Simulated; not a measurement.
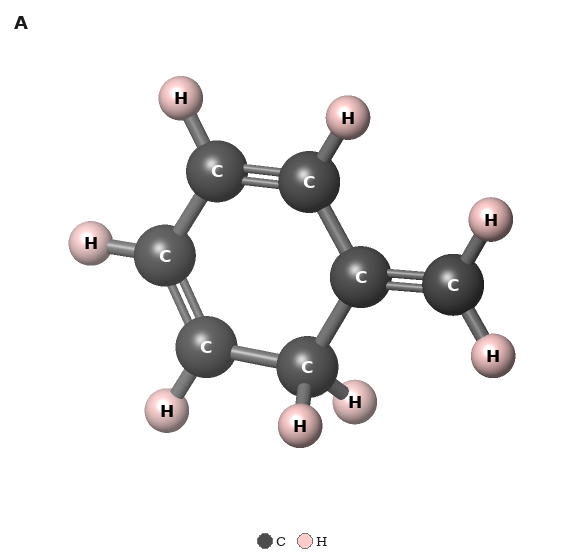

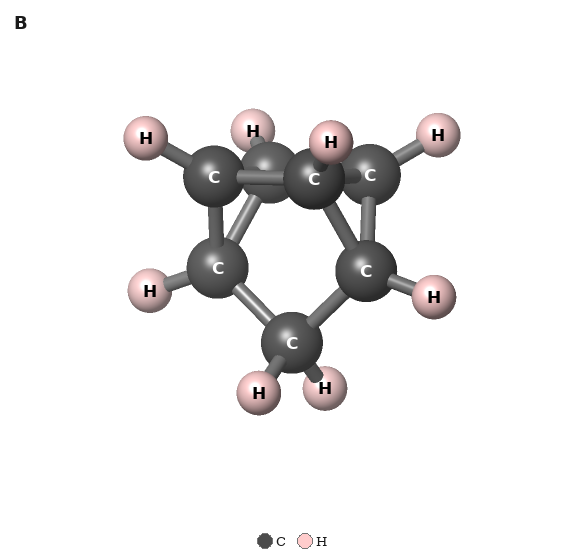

2 stationary structures of one formula. Geometries: PBE-D4/def2-SVP. Electronic energies: PBE-D4/def2-SVP, without zero-point energy. No frequency run is at hand to confirm each as a minimum.

### How are they related?

They are constitutional isomers of C7H8: A `C=C1C=CC=CC1`, B `C1[C@H]2[C@@H]3[C@H]2[C@@H]2[C@H]1[C@H]32`.

### Which structure is the most stable?

A is lowest; B lies 118.9 kJ/mol above it.

Of two timed runs behind this (inputs of 15 atoms), the shorter needed 15 s of wall time and the longer 17 s, on 2 threads of AMD EPYC 7R13. The hosts were shared, so the times are rough. The program was a development build.
